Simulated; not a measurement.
# The potential across five layers of 1T-CdCl₂

Five layers of 1T-CdCl₂ between vacuum on both sides (PBE-D3(BJ), 12 × 12 k-points in the plane). The curve is the electrostatic potential energy of an electron, averaged over planes parallel to the surface; zero is the valence edge.

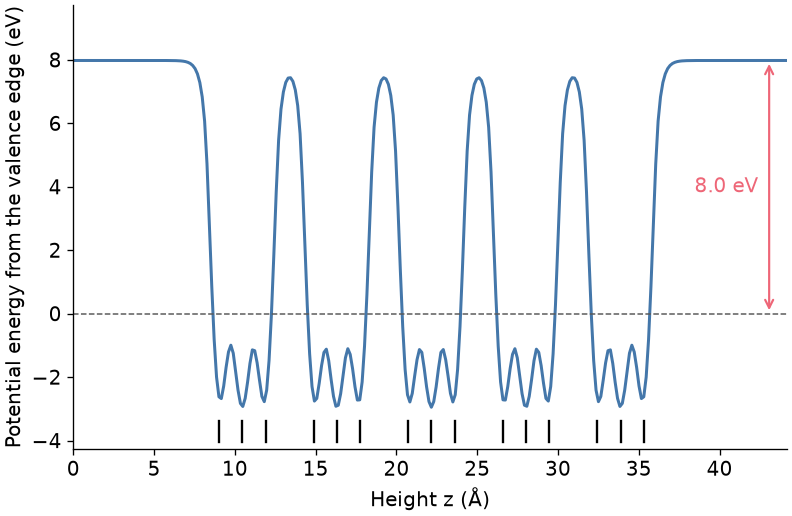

Away from the layers the potential is flat, and its height above the valence edge is the ionisation energy: 8.0 eV on both faces. The ticks at the foot mark the 15 atomic layers, 26.3 Å from the first to the last. Near the atoms the curve depends on how their cores are smoothed; only its flat parts count here. PBE puts the valence edge too high as a rule, so measured ionisation energies tend to be larger.

Values given without a source come from calculations.

Measured cost: 2.8 min on 4 threads of Arm Neoverse N1, shared host (SCF, bands and DOS, PBE-D3(BJ), CdCl2, 15 atoms, k-mesh 12×12×1, cutoff 420 eV).
